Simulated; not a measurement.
# CHBCu₂: what the fields show

Input

```
crystal:
  periodic: [false, false, false]
  atoms:
    - symbol: C
      position_ang: [-0.683011, 1.820139, 0.131632]
    - symbol: B
      position_ang: [-0.167308, 0.558889, 0.379488]
    - symbol: Cu
      position_ang: [-1.215893, 3.531683, -0.170590]
    - symbol: Cu
      position_ang: [1.085315, 2.423326, 0.411371]
    - symbol: H
      position_ang: [0.084701, -0.592477, 0.562400]
basis:
  gaussian:
    orbitals: def2-TZVPD
hamiltonian:
  xc: {name: PBE0}
output: {forces: true, orbitals: {seedname: orbitals}}
```

Command:

```sh
dft run input.yaml --threads 2 --pin off --max-ram 4350MiB --events-out events.jsonl --progress --plain --runs-dir runs
```

Geometry: BLYP-D3(BJ)/def2-SVP.

These are results of isolated molecule in a Gaussian basis; Kohn-Sham density functional theory, functional PBE0, not measurements.

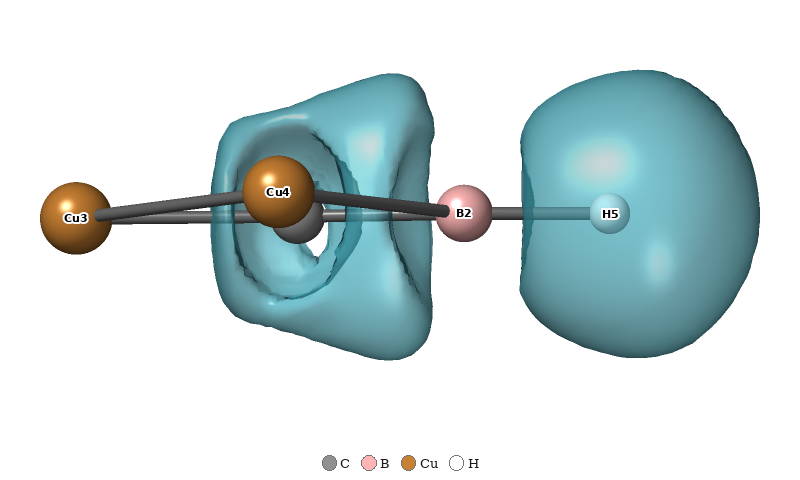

Figure 1. Isosurface of the ELF at 0.75 (cyan), seen from one side. Core shells and regions of very low density are left out.

Identify the bonds, lone pairs and shells in this picture.

At this value the surface marks out one region between bonded B–C atoms (shared pairs) and one region around a hydrogen nucleus.


C–B (1.38 Å): the ELF peaks at about 0.90 between the atoms; localised, covalent bonding. C–Cu (1.82 Å): the ELF peaks at about 0.85 in the valence shell of C, 0.6 Å from its nucleus, and is about 0.35 at the midpoint.

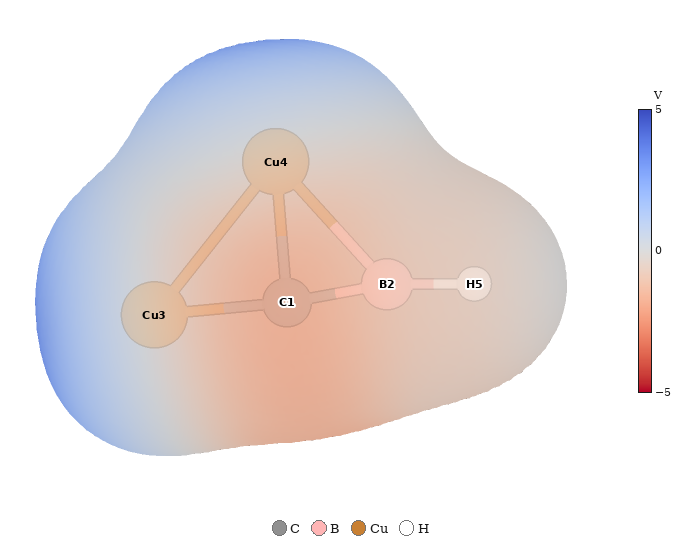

Figure 2. The electrostatic potential painted on the density surface at 0.002 e/bohr³, seen at a tilt; red is negative and blue positive.

Where is the surface potential most negative and most positive?

The most negative region (about −1.8 V) lies over the π face of C1, the most positive (about +4.0 V) over Cu3.

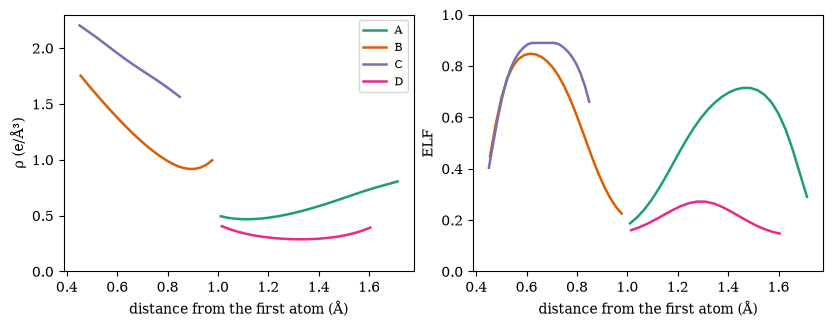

Figure 3. Electron density and electron localisation function along straight lines between neighbouring atoms. The curves leave out the atomic cores.

Which curve belongs to which contact (Cu–B, Cu–Cu, C–B and C–Cu)? The first atom named is at distance zero.

Curve A: Cu–B (2.25 Å): ρ at the midpoint is about 0.47 e/Å³; the ELF peaks at about 0.70 in the valence shell of B, 0.8 Å from its nucleus, and is about 0.30 at the midpoint. Curve B: C–Cu (1.82 Å): ρ at the midpoint is about 0.92 e/Å³; the ELF peaks at about 0.85 in the valence shell of C, 0.6 Å from its nucleus, and is about 0.35 at the midpoint. Curve C: C–B (1.38 Å): ρ is about 1.8 e/Å³ halfway; the ELF peaks at about 0.90 between the atoms, as expected for localised, covalent bonding. Curve D: Cu–Cu (2.62 Å): ρ is about 0.29 e/Å³ halfway; the ELF is about 0.25 at the midpoint.

Time and hardware: the run behind this (5 atoms in its input) needed 7.8 s of wall time on 2 threads of Arm Neoverse V1. The host was shared with other jobs. The program was a development build.
